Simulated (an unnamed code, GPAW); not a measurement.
# Ballistic transport through a Nb chain with one O atom in line, from relaxation to T(E), part 3 of 4

Aim: the conductance of a Nb chain with one O atom in line after relaxation, and whether geometry, basis or functional moves it most.

GPAW 26.7.0 and the unnamed code; unnamed-code plane waves; relaxation of the junction with the lead ends held (the session's first sound run).

So far, transmission at the Fermi level (one spin): step 3 (plane waves, PBE) 0.217.

**4. Double-zeta polarised basis**

Localised orbitals split the wire into layers that couple to their neighbours alone, which is what the Green's function method needs; double zeta with polarisation is the usual level for numbers.

This step: GPAW LCAO, PAW setups; Landauer transmission from Green's functions with principal layers (ASE), zero bias (GPAW 26.7.0).

File run.py:

```python
import json
import numpy as np
from ase import Atoms
from ase.transport.calculators import TransportCalculator
from gpaw import GPAW, FermiDirac
from gpaw.lcao.tools import get_lcao_hamiltonian
from scipy.linalg import eigh

# The junction with lead layers at both ends, along the third cell vector
device = Atoms(
    ['Nb', 'Nb', 'Nb', 'Nb', 'Nb', 'Nb', 'Nb', 'Nb', 'O', 'Nb', 'Nb', 'Nb', 'Nb', 'Nb', 'Nb', 'Nb', 'Nb'],
    positions=[
        [4.50000, 4.50000, 1.17500],
        [4.50000, 4.50000, 3.52500],
        [4.50000, 4.50000, 5.87500],
        [4.50000, 4.50000, 8.22500],
        [4.50000, 4.50000, 10.57500],
        [4.50000, 4.50000, 12.92500],
        [4.34061, 4.75871, 16.61566],
        [4.24308, 4.90870, 18.63405],
        [4.17947, 5.00922, 20.79634],
        [4.59211, 4.44297, 22.51325],
        [3.51988, 5.90505, 24.02887],
        [4.50000, 4.50000, 25.56380],
        [4.50000, 4.50000, 27.91380],
        [4.50000, 4.50000, 30.26380],
        [4.50000, 4.50000, 32.61380],
        [4.50000, 4.50000, 34.96380],
        [4.50000, 4.50000, 37.31380]],
    cell=[[9.0, 0.0, 0.0], [0.0, 9.0, 0.0], [0.0, 0.0, 38.4888]],
    pbc=True)

# One principal layer of the lead: the first 5 atoms of the device
lead = Atoms(
    ['Nb', 'Nb', 'Nb', 'Nb', 'Nb'],
    positions=[
        [4.50000, 4.50000, 1.17500],
        [4.50000, 4.50000, 3.52500],
        [4.50000, 4.50000, 5.87500],
        [4.50000, 4.50000, 8.22500],
        [4.50000, 4.50000, 10.57500]],
    cell=[[9.0, 0.0, 0.0], [0.0, 9.0, 0.0], [0.0, 0.0, 11.75]],
    pbc=True)

settings = dict(mode='lcao', basis='dzp', xc='PBE', h=0.18,
                occupations=FermiDirac(0.1), maxiter=250,
                mixer=dict(beta=0.1, nmaxold=8, weight=100.0),
                convergence=dict(density=0.0001))
energies = np.arange(-2, 2 + 1e-9, 0.025)
eta = 0.0001
n1, n2 = 1, 1
# k and -k transmit alike, so half of the mesh across the current serves
mesh = [(i, j) for i in range(n1) for j in range(n2) if (i, j) <= (-i % n1, -j % n2)]
weights = np.array([1 if (i, j) == (-i % n1, -j % n2) else 2 for i, j in mesh]) / (n1 * n2)


def ground_state(atoms, size, txt):
    atoms.calc = GPAW(kpts={'size': size, 'gamma': True}, symmetry={'tolerance': 1e-3}, txt=txt, **settings)
    atoms.get_potential_energy()
    return atoms.calc.get_fermi_level()


def blocks(atoms, fermi, points, nz, cells):
    """H - E_F S and S between cell 0 and the cells above it, at each point across the current."""
    kz = np.arange(nz) / nz
    calc = atoms.calc.fixed_density(kpts=[(*k, z) for k in points for z in kz], symmetry='off', txt=None)
    H, S = get_lcao_hamiltonian(calc)
    H = (H - fermi * S).reshape(len(H), len(points), nz, *S.shape[1:])
    S = S.reshape(H.shape[1:])
    phases = [np.exp(-2j * np.pi * kz * R) / nz for R in cells]
    return [(np.einsum('skzij,z->ksij', H, p), np.einsum('kzij,z->kij', S, p)) for p in phases]


def pair(a, b):
    return np.block([[a, b], [b.T.conj(), a]])


def count_channels(h, s, cells, nk=240):
    """Half the number of times that the lead's bands cross each energy, unfolded to its shortest repeat."""
    b = len(h) // cells
    bands = []
    for k in (np.arange(nk + 1) + 0.5) / nk:
        hk, sk = h[:b, :b].copy(), s[:b, :b].copy()
        for R in range(1, cells):
            phase, block = np.exp(2j * np.pi * k * R), slice(R * b, (R + 1) * b)
            hk += h[:b, block] * phase + (h[:b, block] * phase).T.conj()
            sk += s[:b, block] * phase + (s[:b, block] * phase).T.conj()
        w, u = eigh(sk)
        x = u[:, w > 1e-5] / w[w > 1e-5]**0.5  # drop near-dependent combinations
        bands.append(np.r_[eigh(x.T.conj() @ hk @ x, eigvals_only=True), [1e9] * (w <= 1e-5).sum()])
    below = np.array(bands)[:, :, None] < energies
    return (below[1:] != below[:-1]).sum((0, 1)) / 2


fermi_lead = ground_state(lead, (1, 1, 10), 'lead.txt')
fermi_device = ground_state(device, (1, 1, 2), 'device.txt')
T, channels, eigen, tail, misfit, shifts = [], [], [], 0.0, 0.0, []
for first in range(0, len(mesh), 384):
    points = [(i / n1, j / n2) for i, j in mesh[first:first + 384]]
    (H0k, S0k), (H1k, S1k), (H2k, _) = blocks(lead, fermi_lead, points, 5, range(3))
    [(Hk, Sk)] = blocks(device, fermi_device, points, 2, [0])
    tail = max(tail, abs(H2k).max())
    for H0, S0, H1, S1, H, S in zip(H0k, S0k, H1k, S1k, Hk, Sk):
        n = len(S0)
        # Shift the lead onto the potential of the device's first layer
        shift = ((H[:, 0, 0] - H0[:, 0, 0]) / S0[0, 0]).real.mean()
        shifts.append(shift)
        misfit = max(misfit, abs(H[:, :n, :n] - H0 - shift * S0).max())
        Tk, Ck, Ek = [], [], []
        for s in range(len(H)):
            t = s % len(H0)  # a lead without moments serves both spins
            h1, s1 = pair(H0[t] + shift * S0, H1[t] + shift * S1), pair(S0, S1)
            leads = dict(h1=h1, s1=s1, energies=energies, eta=eta, eta1=eta, eta2=eta)
            calc = TransportCalculator(h=H[s], s=S, eigenchannels=3, **leads)
            Tk.append(calc.get_transmission())
            Ek.append(np.sort(calc.eigenchannels_ne, axis=0)[::-1])
            Ck.append(count_channels(h1, s1, 10))
        T.append(Tk)
        channels.append(Ck)
        eigen.append(Ek)
T, channels = np.array(T), np.array(channels)
mean, open_channels = np.einsum('kse,k->se', T, weights), np.einsum('kse,k->se', channels, weights)

print(f'basis functions: device {len(S)}, principal layer {n}')
print(f'Fermi level: lead {fermi_lead:.4f} eV, device {fermi_device:.4f} eV; lead shifted by {np.mean(shifts):.4f} eV')
print(f'largest coupling past the next layer {tail:.2e} eV, largest misfit of the first layer {misfit:.3f} eV')
print('  E-E_F (eV)   ' + 'T (one spin)  channels')
for e, t, c in zip(energies, mean.T, open_channels.T):
    print(f'{e:10.3f}  ', *[f'{x:11.4e}' for x in t], *[f'{x:9.4f}' for x in c])

kT = 8.617333e-5 * 300
fine = np.linspace(energies[0], energies[-1], 4001)
both = np.exp(np.interp(fine, energies, np.log(np.maximum(mean.sum(0) * 2 / len(mean), 1e-30))))
fermi = lambda mu: 1 / (1 + np.exp(np.clip((fine - mu) / kT, -200, 200)))
slope = fermi(0) * (1 - fermi(0)) / kT
G = np.trapezoid(both * slope, fine) / 2
seebeck = -np.trapezoid(both * slope * fine, fine) / (2 * G * 300) * 1e6
print(f'conductance at 300 K: {G:.5g} G0 a cell; thermopower {seebeck:.4g} uV/K')
bias = [0.1, 0.2, 0.5, 1.0, 1.5, 2.0]
current = [38.74 * np.trapezoid(both * (fermi(V / 2) - fermi(-V / 2)), fine) for V in bias]
for V, I in zip(bias, current):
    print(f'current from the zero-bias T(E) at {V} V: {I:.5g} uA')
zero = abs(energies).argmin()
json.dump(dict(energies=energies.tolist(), T=mean.tolist(), channels=open_channels.tolist(), G=G, seebeck=seebeck,
               bias=bias, current=current, tail=tail, misfit=misfit, shift=np.mean(shifts), n_device=len(S), n_lead=n,
               fermi=[fermi_lead, fermi_device], energy=device.get_potential_energy(),
               moments=device.get_magnetic_moments().tolist(), mesh=mesh, weights=weights.tolist(),
               T_k=T[:, :, zero].tolist(), eigen=np.array(eigen[0]).tolist()), open('result.json', 'w'))
```

The run is started by

```
> OMP_NUM_THREADS=1 OPENBLAS_NUM_THREADS=1 python run.py
```

What it wrote:

```text
basis functions: device 477, principal layer 145
Fermi level: lead -2.3978 eV, device -2.2891 eV; lead shifted by -0.0158 eV
largest coupling past the next layer 3.09e-07 eV, largest misfit of the first layer 0.199 eV
  E-E_F (eV)   T (one spin)  [channel counts left out]
    -2.000    1.6144e-02
    -1.975    2.0023e-02
    -1.950    2.5384e-02
    -1.925    3.3008e-02
    -1.900    4.4203e-02
    -1.875    6.1211e-02
    -1.850    8.7928e-02
    -1.825    1.3098e-01
    -1.800    2.0140e-01
    -1.775    3.2641e-01
    -1.750    6.3388e-01
    -1.725    6.9805e-01
    -1.700    3.3048e-01
    -1.675    1.8905e-01
    -1.650    1.2566e-01
    -1.625    9.0959e-02
[...]
1.825    4.9467e-01
     1.850    5.1789e-01
     1.875    5.6380e-01
     1.900    6.2359e-01
     1.925    8.1631e-01
     1.950    7.4185e-01
     1.975    8.2229e-01
     2.000    8.2618e-01
conductance at 300 K: 0.2954 G0 a cell; thermopower 6.224 uV/K
current from the zero-bias T(E) at 0.1 V: 2.3047 uA
current from the zero-bias T(E) at 0.2 V: 4.5811 uA
current from the zero-bias T(E) at 0.5 V: 11.073 uA
current from the zero-bias T(E) at 1.0 V: 22.828 uA
current from the zero-bias T(E) at 1.5 V: 37.275 uA
current from the zero-bias T(E) at 2.0 V: 45.282 uA
```

Numbers from this step:

```
conductance                                    : 0.2954 G₀
largest coupling past the next principal layer : 3.09e-7 eV
largest misfit of the first principal layer    : 0.1993 eV
shift that aligns the lead                     : -0.01580 eV
basis functions of the junction                : 477
basis functions of a principal layer           : 145
transmission at the Fermi level (one spin)     : 0.2739
```

One spin. Table of transmission, zone mean by energy, zero at the Fermi level:

```
energy (eV)  transmission, zone mean
     -2.000                   0.0161
     -1.800                    0.201
     -1.725                    0.698
     -1.600                   0.0700
     -1.400                   0.0314
     -1.200                   0.0298
     -1.000                   0.0187
     -0.800                   0.0682
     -0.600                    0.196
     -0.400                    0.203
     -0.200                    0.225
     -0.050                    0.455
      0.000                    0.274
      0.200                    0.328
      0.400                    0.411
      0.600                    0.603
      0.675                    0.650
      0.800                    0.447
      1.000                    0.272
      1.200                    0.458
      1.375                    0.652
      1.400                    0.645
      1.600                    0.479
      1.800                    0.475
      1.925                    0.816
      2.000                    0.826
```

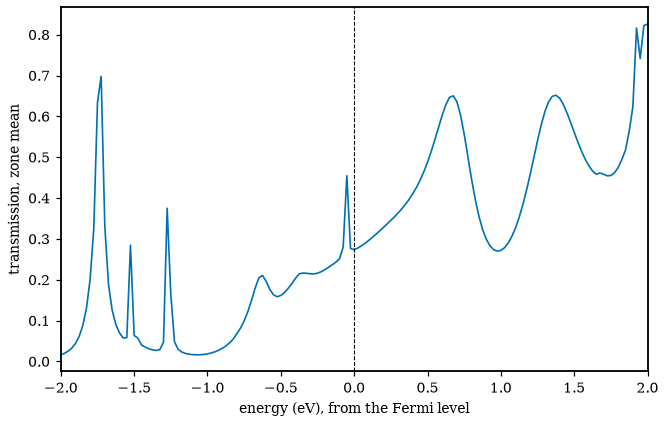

Transmission, zone mean against energy.

Not self-consistent under bias; the bias window is split evenly. The current through one cell, from the zero-bias transmission by bias:

```
bias (V)  current through one cell, from the zero-bias transmission (μA)
   0.100                                                            2.30
   0.200                                                            4.58
   0.500                                                            11.1
   1.000                                                            22.8
   1.500                                                            37.3
   2.000                                                            45.3
```

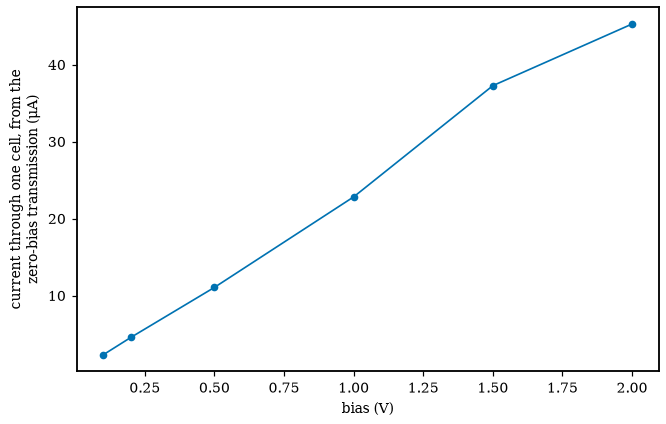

Current through one cell, from the zero-bias transmission, plotted against bias.

Transmission of the three most open eigenchannels against energy, zero at the Fermi level:

```
energy (eV)  channel 1  channel 2  channel 3
     -2.000     0.0142    0.00191     6.4e-5
     -1.800      0.144     0.0577     1.4e-4
     -1.600     0.0455     0.0236     8.7e-4
     -1.400     0.0228    0.00556    0.00275
     -1.200     0.0172    0.00815    0.00243
     -1.000     0.0112    0.00532    0.00138
     -0.800     0.0621    0.00385    0.00182
     -0.600      0.196     3.8e-4     1.3e-4
     -0.400      0.201    0.00270     2.2e-4
     -0.200      0.220    0.00350     8.0e-4
      0.000      0.265    0.00384    0.00367
      0.200      0.322    0.00378    0.00238
      0.400      0.402    0.00435    0.00369
      0.600      0.592    0.00712    0.00352
      0.800      0.437    0.00689    0.00282
      1.000      0.265    0.00465    0.00163
      1.200      0.452    0.00313    0.00193
      1.400      0.640    0.00223    0.00201
      1.600      0.476    0.00160     9.7e-4
      1.800      0.474     7.5e-4     4.6e-5
      2.000      0.824    0.00238     3.9e-7
```

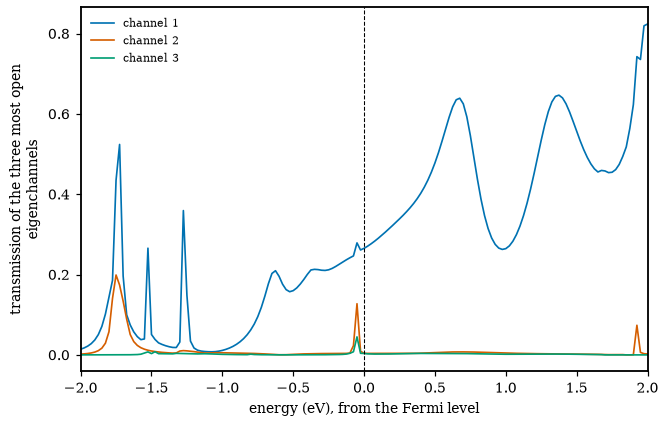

Transmission of the three most open eigenchannels, plotted against energy.

At the Fermi level T is 0.274 against 0.217 in plane waves. Couplings past the next layer reach 3.1e-7 eV, small enough to drop; the matrix elements of the cell's first layer differ from the bulk lead's by up to 0.20 eV. That layer keeps its own values in the calculation, and only beyond it is the lead taken as perfect. The Fermi levels of lead and junction count from different zeros of potential, one for each periodic cell; with both set to zero, the small remaining shift is what aligns them. By hand: G = 0.2954 × 77.48 μS = 22.9 μS, a resistance of 43.7 kΩ; at 0.1 V a linear junction would pass 2.29 μA, and the integral over the bias window gives 2.30 μA.

**5. GPAW, szp: basis = "szp(dzp)"**

One radial function a shell plus polarisation makes the matrices smaller; the question is what that costs.

run.py, as its differences from that of step 4:

```diff
@@ -44,3 +44,3 @@
 
-settings = dict(mode='lcao', basis='dzp', xc='PBE', h=0.18,
+settings = dict(mode='lcao', basis='szp(dzp)', xc='PBE', h=0.18,
                 occupations=FermiDirac(0.1), maxiter=250,
```

What it wrote:

```text
basis functions: device 265, principal layer 80
Fermi level: lead -2.5969 eV, device -2.5310 eV; lead shifted by -0.0143 eV
largest coupling past the next layer 3.02e-07 eV, largest misfit of the first layer 0.211 eV
  E-E_F (eV)   T (one spin)  [channel counts left out]
    -2.000    2.0723e-02
    -1.975    2.6065e-02
    -1.950    3.3381e-02
[...]
1.975    2.4372e-01
     2.000    2.5596e-01
conductance at 300 K: 0.27995 G0 a cell; thermopower 13.55 uV/K
current from the zero-bias T(E) at 0.1 V: 2.2358 uA
current from the zero-bias T(E) at 0.2 V: 4.6232 uA
current from the zero-bias T(E) at 0.5 V: 10.777 uA
current from the zero-bias T(E) at 1.0 V: 20.898 uA
current from the zero-bias T(E) at 1.5 V: 33.377 uA
current from the zero-bias T(E) at 2.0 V: 46.46 uA
```

This step gave:

| Item | Value |
| --- | --- |
| conductance | 0.2799 G₀ |
| largest coupling past the next principal layer | 3.02e-7 eV |
| largest misfit of the first principal layer | 0.2109 eV |
| shift that aligns the lead | -0.01432 eV |
| basis functions of the junction | 265 |
| basis functions of a principal layer | 80 |
| transmission at the Fermi level (one spin) | 0.2545 |

One spin. The transmission, zone mean by energy, zero at the Fermi level:

```
energy (eV)  transmission, zone mean
     -2.000                   0.0207
     -1.800                    0.230
     -1.725                    0.657
     -1.600                   0.0994
     -1.400                   0.0569
     -1.200                   0.0713
     -1.125                    0.888
     -1.000                   0.0422
     -0.800                   0.0315
     -0.600                   0.0829
     -0.400                    0.140
     -0.200                    0.189
     -0.075                    0.800
      0.000                    0.255
      0.200                    0.316
      0.400                    0.387
      0.600                    0.527
      0.800                    0.734
      1.000                    0.478
      1.200                    0.442
      1.325                    0.496
      1.400                    0.479
      1.600                    0.331
      1.800                    0.250
      2.000                    0.256
```

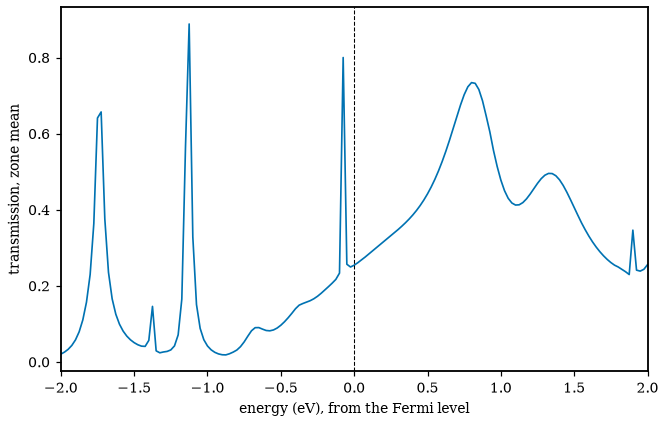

Transmission, zone mean, plotted against energy.

The conductance, 0.280 G₀, lies 5.2 % below that of the dzp run. One computed point stands apart from its neighbours (T = 0.800 at -0.075 eV, between 0.234 and 0.257), which enters the thermal average.

**6. Minimal basis**

One function for each valence shell of the setup, as for a first survey of a large system.

run.py, as its differences from that of step 5:

```diff
@@ -44,3 +44,3 @@
 
-settings = dict(mode='lcao', basis='szp(dzp)', xc='PBE', h=0.18,
+settings = dict(mode='lcao', basis='sz(dzp)', xc='PBE', h=0.18,
                 occupations=FermiDirac(0.1), maxiter=250,
```

What it wrote:

```text
basis functions: device 212, principal layer 65
Fermi level: lead -2.6645 eV, device -2.5935 eV; lead shifted by -0.0194 eV
largest coupling past the next layer 2.94e-07 eV, largest misfit of the first layer 0.208 eV
  E-E_F (eV)   T (one spin)  [channel counts left out]
    -2.000    2.3082e-02
    -1.975    2.9338e-02
    -1.950    3.7999e-02
[...]
1.975    2.1015e-01
     2.000    2.1232e-01
conductance at 300 K: 0.28471 G0 a cell; thermopower 18.25 uV/K
current from the zero-bias T(E) at 0.1 V: 2.2901 uA
current from the zero-bias T(E) at 0.2 V: 4.7744 uA
current from the zero-bias T(E) at 0.5 V: 10.939 uA
current from the zero-bias T(E) at 1.0 V: 20.778 uA
current from the zero-bias T(E) at 1.5 V: 32.624 uA
current from the zero-bias T(E) at 2.0 V: 46.292 uA
```

Numbers from this step:

- conductance: 0.2847 G₀
- largest coupling past the next principal layer: 2.94e-7 eV
- largest misfit of the first principal layer: 0.2077 eV
- shift that aligns the lead: -0.01945 eV
- basis functions of the junction: 212
- basis functions of a principal layer: 65
- transmission at the Fermi level (one spin): 0.2537

The conductance, 0.285 G₀, lies 3.6 % below that of the dzp run. One computed point stands apart from its neighbours (T = 0.981 at -0.075 eV, between 0.236 and 0.252), which enters the thermal average.

**7. LDA in the dzp basis: xc = "LDA"**

Back in the dzp basis, the functional changes from PBE to LDA, to set the spread between functionals beside that between bases.

run.py, as its differences from that of step 6:

```diff
@@ -44,3 +44,3 @@
 
-settings = dict(mode='lcao', basis='sz(dzp)', xc='PBE', h=0.18,
+settings = dict(mode='lcao', basis='dzp', xc='LDA', h=0.18,
                 occupations=FermiDirac(0.1), maxiter=250,
```

What it wrote:

```text
basis functions: device 477, principal layer 145
Fermi level: lead -2.6332 eV, device -2.5301 eV; lead shifted by -0.0104 eV
largest coupling past the next layer 1.94e-07 eV, largest misfit of the first layer 0.198 eV
  E-E_F (eV)   T (one spin)  [channel counts left out]
    -2.000    1.3530e-02
    -1.975    1.6501e-02
    -1.950    2.0513e-02
[...]
1.975    7.2550e-01
     2.000    6.1104e-01
conductance at 300 K: 0.33767 G0 a cell; thermopower 15.66 uV/K
current from the zero-bias T(E) at 0.1 V: 2.6461 uA
current from the zero-bias T(E) at 0.2 V: 5.2209 uA
current from the zero-bias T(E) at 0.5 V: 12.203 uA
current from the zero-bias T(E) at 1.0 V: 24.654 uA
current from the zero-bias T(E) at 1.5 V: 39.481 uA
current from the zero-bias T(E) at 2.0 V: 47.21 uA
```

This step gave:

```
conductance                                    : 0.3377 G₀
largest coupling past the next principal layer : 1.94e-7 eV
largest misfit of the first principal layer    : 0.1977 eV
shift that aligns the lead                     : -0.01041 eV
basis functions of the junction                : 477
basis functions of a principal layer           : 145
transmission at the Fermi level (one spin)     : 0.2950
```

One spin. Table of transmission, zone mean by energy, zero at the Fermi level:

```
energy (eV)  transmission, zone mean
    -2.0000                   0.0135
    -1.7500                    0.327
    -1.7000                    0.702
    -1.5000                    0.182
    -1.2500                   0.0428
    -1.0000                   0.0171
    -0.7500                   0.0841
    -0.5000                    0.180
    -0.2500                    0.237
    -0.0500                    0.717
     0.0000                    0.295
     0.2500                    0.360
     0.5000                    0.510
     0.6500                    0.663
     0.7500                    0.529
     1.0000                    0.288
     1.2500                    0.564
     1.3750                    0.676
     1.5000                    0.562
     1.7500                    0.451
     1.9250                    0.800
     2.0000                    0.611
```

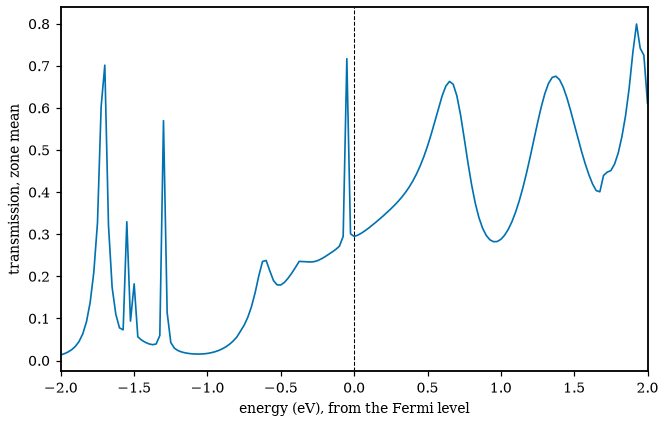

Transmission, zone mean against energy.

The conductance, 0.338 G₀, lies 14 % above that of the dzp run. One computed point stands apart from its neighbours (T = 0.717 at -0.05 eV, between 0.295 and 0.301), which enters the thermal average.

[end of part 3 of 4]

[Logs are printed without paths, hosts, clocks, repeated set-up lines and the standing remarks that a program may print on its own settings, such as how far it seeks lower states.]

[Hosts, paths, dates, database ids (printed as entryN), source tags and the programs' standing remarks are cut or masked in the printed files.]
